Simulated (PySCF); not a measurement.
## NMR shielding calculation, with input and output: C$_{5}$H$_{7}$FOSi

System: C$_{5}$H$_{7}$FOSi.
Method: GIAO PBE0/pcSseg-1 NMR shielding, non-relativistic, gas phase (PySCF 2.14.0).

The geometry comes from this level: GFN2-xTB, MD frame at 250 fs, 300 K. It belongs to a series of runs on one base structure; here: MD frame at 250 fs, 300 K. Figures and captions count atoms from 1; the log counts them from 0 in places.

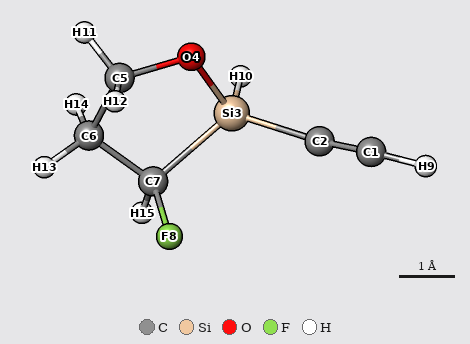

Fig. 1: The structure (ball-and-stick view, seen at a tilt; atoms are numbered from 1 in the order of the input).

## Input
```
{"job": {"kind": "nmr", "xc": "PBE0", "basis": "pcSseg-1", "pop": false}, "charge": 0, "multiplicity": 1}
C      3.025300     1.249200    -0.318700
C      2.070900     0.628000    -0.682700
Si     0.381800     0.000200    -1.141400
O     -0.687300     1.278900    -0.947200
C     -1.791200     0.935000    -0.144400
C     -1.942300    -0.626000     0.048500
C     -0.538000    -1.156600     0.081000
F      0.091400    -0.990500     1.368600
H      4.055600     1.553500    -0.187000
H      0.302900    -0.531400    -2.557000
H     -2.688600     1.246100    -0.615300
H     -1.726500     1.382700     0.847000
H     -2.512000    -0.854900     0.966500
H     -2.358600    -1.005600    -0.906800
H     -0.523900    -2.214200    -0.048700
```

The first line tells a small driver script what to run in PySCF; the rest is the geometry in Å.

Launched with:
```bash
OMP_NUM_THREADS=1 python <driver script> task.json out
```

## What the program printed
```
coarse grid: 13568 points
cycle   1  E = -658.4731883861  dE =  1.007e+00  |g| = 8.261e-01  |ddm| = 3.555e+00
cycle   2  E = -658.2991916166  dE =  1.740e-01  |g| = 1.296e+00  |ddm| = 1.966e+00
cycle   3  E = -658.5987303248  dE = -2.995e-01  |g| = 1.342e-01  |ddm| = 1.335e+00
cycle   4  E = -658.6022186959  dE = -3.488e-03  |g| = 4.763e-02  |ddm| = 1.600e-01
cycle   5  E = -658.6026920259  dE = -4.733e-04  |g| = 1.782e-02  |ddm| = 5.076e-02
cycle   6  E = -658.6027497625  dE = -5.774e-05  |g| = 8.388e-03  |ddm| = 1.625e-02
cycle   7  E = -658.6027663934  dE = -1.663e-05  |g| = 1.856e-03  |ddm| = 5.983e-03
cycle   8  E = -658.6027670587  dE = -6.653e-07  |g| = 3.679e-04  |ddm| = 1.506e-03
final grid: 128384 points
cycle   9  E = -658.6694225471  dE = -3.042e-05  |g| = 1.110e-02  |ddm| = 2.415e-02
cycle  10  E = -658.6693920018  dE =  3.055e-05  |g| = 1.718e-02  |ddm| = 1.961e-02
cycle  11  E = -658.6694468386  dE = -5.484e-05  |g| = 1.421e-03  |ddm| = 1.231e-02
cycle  12  E = -658.6694472634  dE = -4.249e-07  |g| = 3.286e-04  |ddm| = 1.550e-03
cycle  13  E = -658.6694472756  dE = -1.216e-08  |g| = 2.243e-04  |ddm| = 3.465e-04
cycle  14  E = -658.6694472877  dE = -1.217e-08  |g| = 4.585e-05  |ddm| = 1.692e-04
cycle  15  E = -658.6694472882  dE = -4.861e-10  |g| = 1.397e-05  |ddm| = 4.401e-05
```

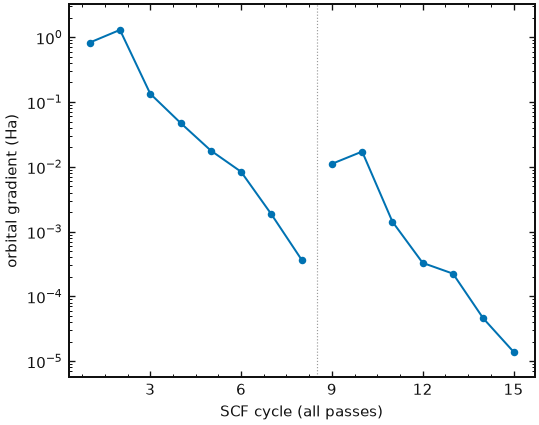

Fig. 2: Convergence of the self-consistent field: orbital gradient against the SCF cycle. The dotted line marks the change from a coarse to the final integration grid. The first 8 cycles use a coarse grid, the final grid takes over at cycle 9, and the field converges after 15 cycles in all.

```
converged SCF energy = -658.6694472882

GIAO shielding tensors (ppm)
atom      isotropic    diamagn.    paramagn.     s11        s22        s33       span
  0 C       82.334     260.119    -177.785    -11.006      5.736    252.270    263.277
  1 C       96.636     266.585    -169.948     -6.467     10.237    286.139    292.606
  2 Si     357.216     878.614    -521.398    285.787    358.018    427.844    142.057
  3 O      298.538     395.390     -96.852    258.479    289.727    347.409     88.930
  4 C      118.059     240.865    -122.806     72.666    107.876    173.634    100.968
  5 C      143.476     256.115    -112.639    130.172    146.507    153.750     23.578
  6 C       91.261     247.881    -156.619     47.147     73.129    153.508    106.362
  7 F      408.437     476.764     -68.328    345.401    426.036    453.873    108.473
  8 H       28.510      29.769      -1.259     23.339     23.974     38.218     14.879
  9 H       26.030      27.018      -0.989     22.572     23.827     31.689      9.116
 10 H       28.012      28.448      -0.436     22.629     27.446     33.961     11.332
 11 H       27.447      29.646      -2.199     22.355     26.466     33.522     11.167
 12 H       28.684      29.569      -0.885     25.284     26.239     34.529      9.244
 13 H       29.513      30.090      -0.577     25.363     27.495     35.681     10.318
 14 H       26.860      30.830      -3.970     22.752     27.147     30.680      7.928
```

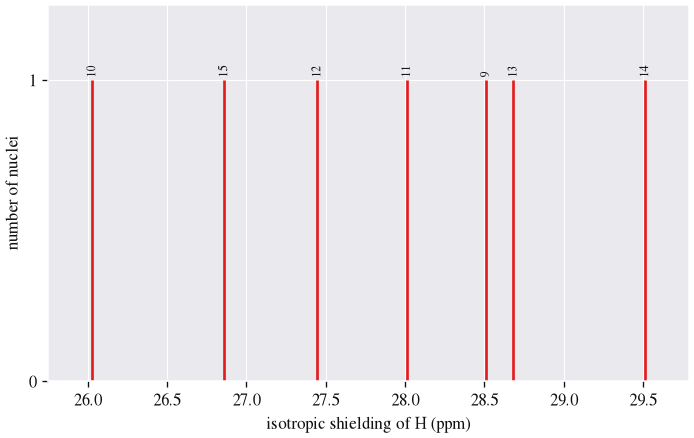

Fig. 3: Isotropic shieldings of the hydrogen nuclei in this fixed geometry, labelled by atom number; shielding grows to the right, so chemical shift grows to the left. The least shielded is H10 (26.0 ppm), the most shielded H14 (29.5 ppm).

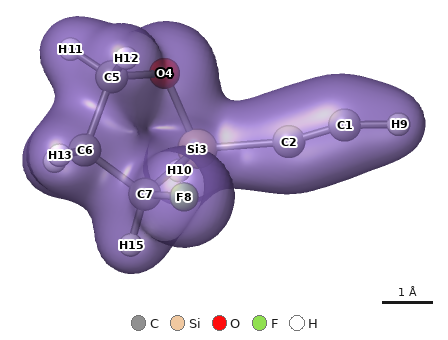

Fig. 4: Isosurface of the total electron density at 0.2 e/Å³ (purple), seen at a tilt. At this value the surface is in one piece. On the grid the lowest density along these lines, outside the cores, is 2.8 e/Å³ (C–C, 1.20 Å), 1.8 e/Å³ (C–O, 1.41 Å), 1.4 e/Å³ (C–F, 1.44 Å) and 0.93 e/Å³ (Si–O, 1.68 Å).

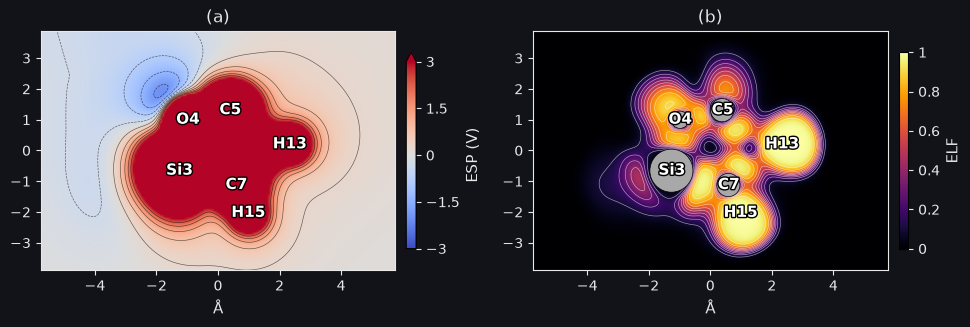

Fig. 5: (a) molecular electrostatic potential; (b) electron localisation function on the plane of atoms Si3, O4 and C5. Grey discs, where drawn, cover atomic cores. Atoms in the plane: Si, O, C and H. C–O (1.41 Å): the ELF peaks at about 0.90 between the atoms, which marks a polar covalent bond. C–Si (1.92 Å): the ELF peaks at about 1 between the atoms (a shared electron pair).

## Summary

- outcome: converged
- total energy: −658.669447 hartree
- HOMO: −7.95 eV
- LUMO: −0.58 eV
- dipole moment: 1.62 D
- isotropic shielding, C: 82.3 to 143.5 ppm
- isotropic shielding, Si: 357.2 ppm
- isotropic shielding, O: 298.5 ppm
- isotropic shielding, F: 408.4 ppm
- isotropic shielding, H: 26.0 to 29.5 ppm
- hardware: 1 CPU thread, shared host
- wall time: 92 s
- peak memory: 0.81 GiB

Hardware: one thread of Intel Xeon at 2.5 GHz. The machine was shared with other jobs.
